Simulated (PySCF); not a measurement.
System: AtCl (charge +1, doublet).

```tsv
atom	x (Å)	y (Å)	z (Å)
At	0.0000	0.0000	-0.3382
Cl	0.0000	0.0000	2.0308
```

Core potentials replace the inner electrons of At.

The calculation used PBE0/cc-pVDZ(-PP), non-relativistic Hamiltonian with scalar-relativistic core potentials where named, at a bond length of 2.369 Å (PySCF 2.14.0).

What can the converged electron density, electron localisation function and spin density tell about the bonding?

At–Cl (2.37 Å): ρ is about 0.64 e/Å³ halfway; the ELF peaks at about 0.75 in the valence shell of Cl, 0.9 Å from its nucleus, and drops to about 0.25 between the two atoms.
The unpaired spin (1 electron) lies mostly on At1 (about 0.8) and Cl2 (about 0.2), in electrons by Hirshfeld's partition.

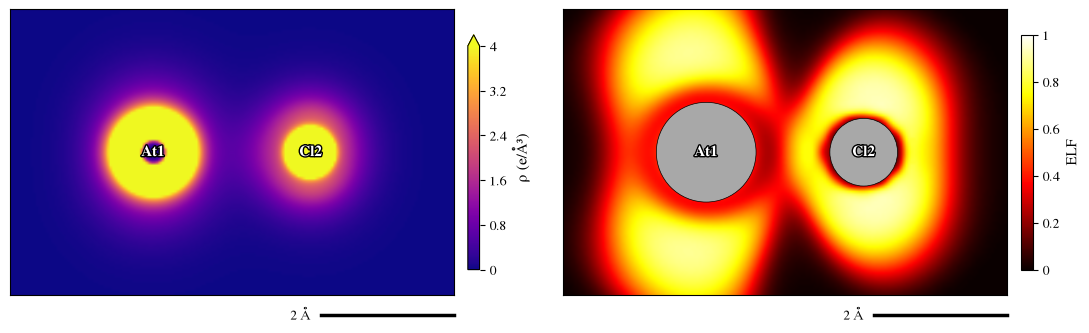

Computed electron density and electron localisation function on a plane that holds the molecular axis, in this order. Grey discs cover the atomic cores in the ELF map. 
